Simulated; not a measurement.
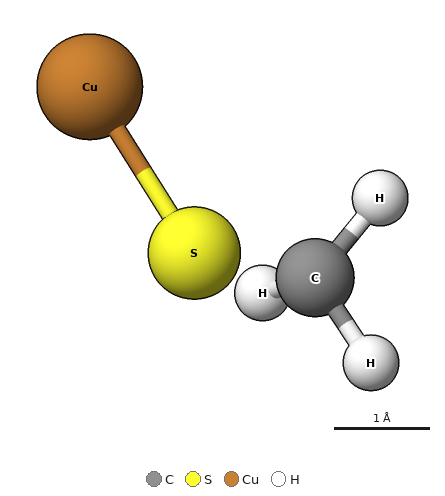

Fig. 1: The structure as given in the input (ball-and-stick view, seen at a tilt). Sticks mark near contacts. Bond lengths as drawn: Cu–S 2.12 Å and C–H 1.09 Å.

## Run report: CH$_{3}$CuS, single-point calculation

CH$_{3}$CuS, computed with revPBE/cc-pVDZ, RKS.

A bond length was changed on purpose from its optimised value.

Log
```
Functional definition: revPBE
  name "revPBE"
  parameter kappa = 1.245
  parameter beta = 0.06672455060314922
  exchange = pbe_x(kappa = kappa, mu = beta*pi^2/3)
  correlation = pbe_c(beta = beta)
2012 factors; integrals over basis functions are off by at most 3.9e-9 eV
mean field evaluation 1: about -56551.1107 eV, gradient 6.5e1 eV
mean field evaluation 2: about -56346.3118 eV, gradient 4.3e2 eV
mean field evaluation 4: about -56555.8791 eV, gradient 4.2e1 eV
mean field evaluation 8: about -56558.4518 eV, gradient 1.5e-1 eV
mean field evaluation 16: about -56558.4476 eV, gradient 1.0e-5 eV
mean field -56558.44763578 eV, -2078.4846139223 hartree, gradient 3.4e-8 eV, S^2 0.000000; 0 other end points of the search recorded, 0 dependent functions left out
reference -56558.44764036 eV, -2078.4846140905 hartree; 27, 27 occupied and 63, 63 virtual orbitals, 2012 factors
Total energy: -56558.44764036 eV, -2078.4846140905 hartree
```

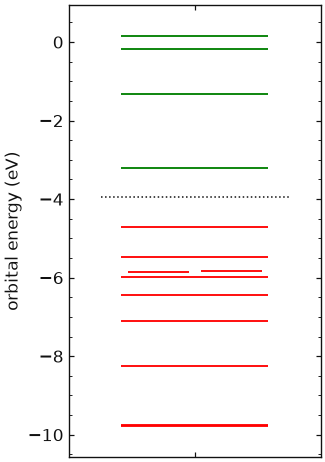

Fig. 2: Orbital energies near the frontier; the dotted line parts filled from empty levels, and levels within 0.02 eV of each other stand side by side. Highest filled −4.71 eV, lowest empty −3.20 eV, 1.51 eV apart.

This output came from the following input.

Input file
```yaml
basis:
  gaussian: {orbitals: cc-pVDZ}
crystal:
  periodic: [false, false, false]
  atoms:
    - {symbol: C, position_ang: [-0.434916, 0.605159, -0.379529]}
    - {symbol: S, position_ang: [0.131700, -1.355400, 0.081400]}
    - {symbol: Cu, position_ang: [1.727000, -1.126700, 1.456800]}
    - {symbol: H, position_ang: [-1.258016, 0.527159, -1.092629]}
    - {symbol: H, position_ang: [0.372884, 1.164559, -0.850029]}
    - {symbol: H, position_ang: [-0.792216, 1.144259, 0.497171]}
total_charge: 0
hamiltonian: {xc: {name: revPBE}}
accuracy: high
output: {orbitals: {seedname: orbitals}}
```

Command:
```bash
dft run job.yaml --threads 1 --pin off --max-ram 2610MiB --events-out events.jsonl --progress --plain --runs-dir runs
```

Results in brief

- outcome: converged
- total energy: −2078.484614 hartree
- basis functions: 90
- SCF solution under orbital rotations: stable
- HOMO: −4.71 eV
- LUMO: −3.20 eV
- hardware: 1 thread of Arm Neoverse V2, 24 GiB of memory available, shared host
- wall time: 10 s
- peak memory: 0.24 GiB
